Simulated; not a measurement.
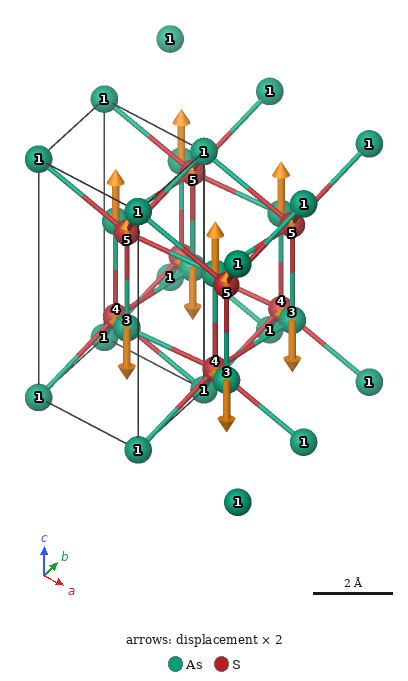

This is a relaxation of a crystal of As₃S₂ (built on the A-type sesquioxide_164 type) (coarse preliminary run). The starting structure is drawn; orange arrows show the displacements (the part carried along by the change of the cell is left out), magnified 2 times.

Style: ball-and-stick. Shown: the cell of the calculation, repeated 2 × 2 × 1 with one cell outlined, from a free direction.

Case: anti-A-type sesquioxide type (P-3m1, No. 164).

Computed with DFT PBE, scalar-relativistic, plane waves, PAW.

The input:
```yaml
crystal:
  lattice:
    - [4.2325984139, 0.0, 0.0]
    - [-2.1162992069, 3.6655377504, 0.0]
    - [0.0, 0.0, 6.5852356033]
  atoms:
    - { symbol: As, position: [0.0, 0.0, 0.0] }
    - { symbol: As, position: [0.3333333333, 0.6666666667, 0.645] }
    - { symbol: As, position: [0.6666666667, 0.3333333333, 0.355] }
    - { symbol: S, position: [0.3333333333, 0.6666666667, 0.245] }
    - { symbol: S, position: [0.6666666667, 0.3333333333, 0.755] }
basis:
  ecutwfc: 420
kpoints:
  mp_grid: { grid: [6, 6, 4] }
hamiltonian:
  xc: pbe
scf:
  occupations: { method: gaussian, width: 0.1 }
  lower_state_search: "off"
output:
  forces: true
  stress: true
  eigenvalues: true
relax:
  adjacent_minimum: "off"
  f_tol: 0.04
  max_steps: 70
  cell: { stress_tol: 0.4 }
```

Command:
```bash
dft run input.yaml --threads 1 --pin off --max-ram 2560MiB --backend cpu --events-out ev --progress --plain --runs-dir out
```

Q: What did the optimiser do to the structure, and how much energy did it gain?

A: Over 11 accepted moves (12 points after the start) the energy falls by 1.709 eV per cell of the calculation. The largest force component goes from 0.96 to 0.034 eV/Å. The pressure goes from 2.83 to 0.21 GPa. At 1 point the geometry stayed and the basis and grid were re-selected for the new cell (energy shift of 13.1 meV per cell of the calculation at most each time). The largest moves relative to the cell, 0.72 Å, are those of As2 and As3. As3 goes along −c. Largest moves by element: As 0.72 Å, S 0.18 Å. The drawn cell changes as follows: a = b 4.233 → 4.782 Å (+13.0 %), c 6.585 → 5.474 Å (−16.9 %); the volume changes by +6.1 %. Some distances before and after: As2–S4 3.951 → 2.380 Å, As2–As3 3.101 → 4.104 Å, As2–S4 (another image) 2.634 → 3.094 Å, As1–As2 3.382 → 3.018 Å. New near contacts form: As2–S4 (3.95 → 2.38 Å), As3–S5 (3.95 → 2.38 Å). Among the angles between lasting bonds that change: S4–As3–S4 112.3° → 120.0°, As3–S4–As3 112.3° → 120.0°. The space group stays P-3m1 (No. 164).

Timing: the PBE cell relaxation behind this (5 atoms in its input) took 86 s of wall time on one thread of Arm Neoverse V1, with a peak memory of 0.39 GiB. The host was shared with other jobs. The program was a development build.
